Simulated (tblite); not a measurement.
**C₈H₁₂O₃: geometry, infrared bands and NMR shifts**

Computed with tblite 0.8.0 and PySCF 2.14.0, with density-fitted response routines of our own, on a single molecule in the gas phase. Atoms are numbered from 0 throughout.

### Step 1. The starting structure

23 atoms, charge 0, multiplicity 1; geometry from: force field or distance geometry start.

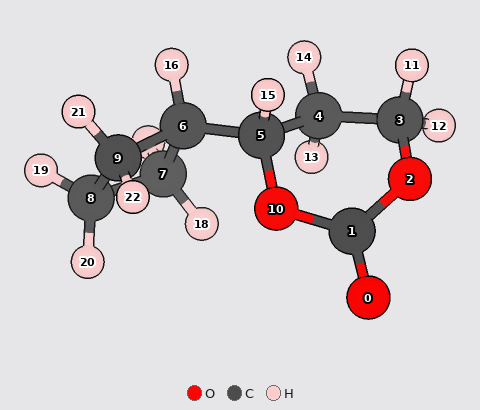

The starting geometry (oxygen red, carbon dark grey, hydrogen pink), atoms numbered; sticks join atoms by distance.

### Step 2. Relaxing the molecule with GFN2-xTB

The job: settings as JSON, then the geometry in Å.

```
{"job": {"kind": "relax", "xc": "GFN2-xTB", "basis": "xTB"}, "charge": 0, "multiplicity": 1}
O     -2.189700     2.877900    -0.486400
C     -1.989100     1.693100    -0.158400
O     -3.029300     0.770100    -0.239000
C     -2.767200    -0.583100    -0.515200
C     -1.281900    -0.886400    -0.505300
C     -0.534700    -0.085500     0.531700
C      0.905200    -0.503500     0.507800
C      1.648700    -0.307000    -0.777000
C      2.747800     0.397600    -0.006600
C      1.880500     0.367600     1.256900
O     -0.735400     1.288100     0.303300
H     -3.225800    -1.189500     0.292900
H     -3.200700    -0.891900    -1.479500
H     -0.853700    -0.639500    -1.515900
H     -1.092500    -1.952500    -0.261400
H     -0.951700    -0.311900     1.549300
H      1.008400    -1.549000     0.871000
H      2.059400    -1.237100    -1.245600
H      1.152200     0.402800    -1.484800
H      3.630700    -0.230500     0.106600
H      2.930400     1.438900    -0.403900
H      2.363600    -0.205800     2.088500
H      1.520000     1.364200     1.581000
```

Command:

```sh
OMP_NUM_THREADS=1 python probes_run.py task.json out
```

The driver reads the jobs from task.json and runs them one after another.

Q: Estimate the wall time and peak memory of this first job on 1 thread of Intel Xeon at 2.50GHz, shared host.

About 2.1 s, with a peak of 0.18 GiB.
